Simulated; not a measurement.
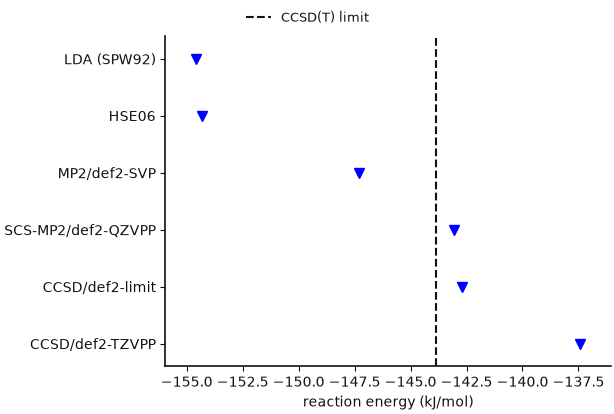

Electronic reaction energy of C₃H₇FSn (C[CH](C)[Sn][F]) [singlet] + CH₄S (CS) → CH₃FSSn (C[S][Sn][F]) [singlet] + C₃H₈ (CCC) (SMILES in brackets) at several levels (functionals in def2-TZVPP unless a basis is named), isolated molecules at PBE0-D4 triple-zeta geometries, minima by their frequencies, no zero-point or thermal terms. The line is frozen-core CCSD(T) at the basis limit (MP2 extrapolated from triple and quadruple zeta, plus CCSD(T) less MP2 in a smaller set). The distance of MP2/def2-SVP, SCS-MP2/def2-QZVPP and CCSD/def2-TZVPP to the limit includes basis error. Core potentials past Kr. The limit lies 5.3 kJ/mol from CCSD(T)/def2-TZVPP, so the line itself is uncertain by a part of that.

What range do the values span, the line included?

From −154.6 kJ/mol (LDA (SPW92)) to −137.4 kJ/mol (CCSD/def2-TZVPP).

Give the values.

```
             level  kJ/mol  less CCSD(T) limit
       LDA (SPW92)  −154.6               −10.7
             HSE06  −154.3               −10.5
      MP2/def2-SVP  −147.3                −3.4
SCS-MP2/def2-QZVPP  −143.0                 0.8
   CCSD/def2-limit  −142.7                 1.2
   CCSD/def2-TZVPP  −137.4                 6.4
     CCSD(T) limit  −143.9                 0.0
```

Caveats: outer-core shells are correlated without core-valence functions, which makes the correlated values less sure; spin-orbit coupling is left out, and with Sn it can shift these values; one conformer of each flexible molecule.
